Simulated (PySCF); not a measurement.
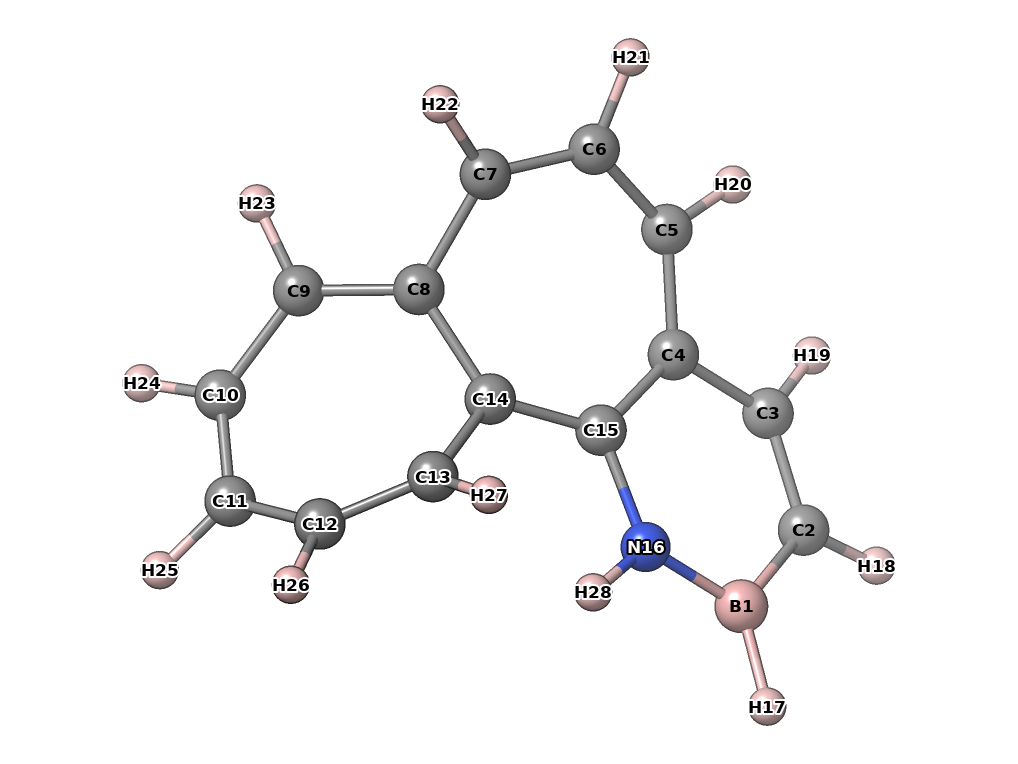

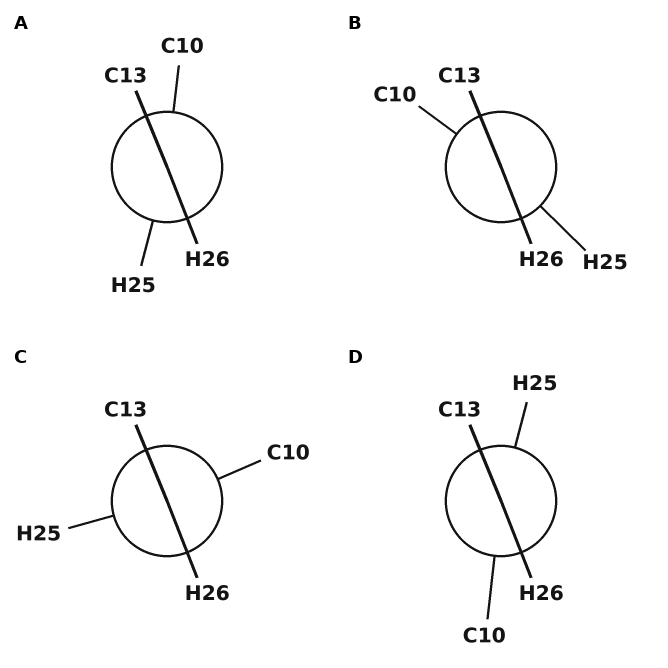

Distant atoms are faded towards the background colour. Bonds that would overlap in a projection are set slightly apart. Computed geometry: GFN2-xTB optimisation. No frequency run is at hand to confirm it as a minimum.

> Which Newman projection shows the view along C12–C11, with C12 in front?

B. The torsion angle C13–C12–C11–C10 is −31°, synclinal (gauche).

Timing: the calculation behind this (28 atoms in its input) took 3 min on one thread of Arm Neoverse V2, with a peak memory of 0.69 GiB. The host was shared with other jobs.
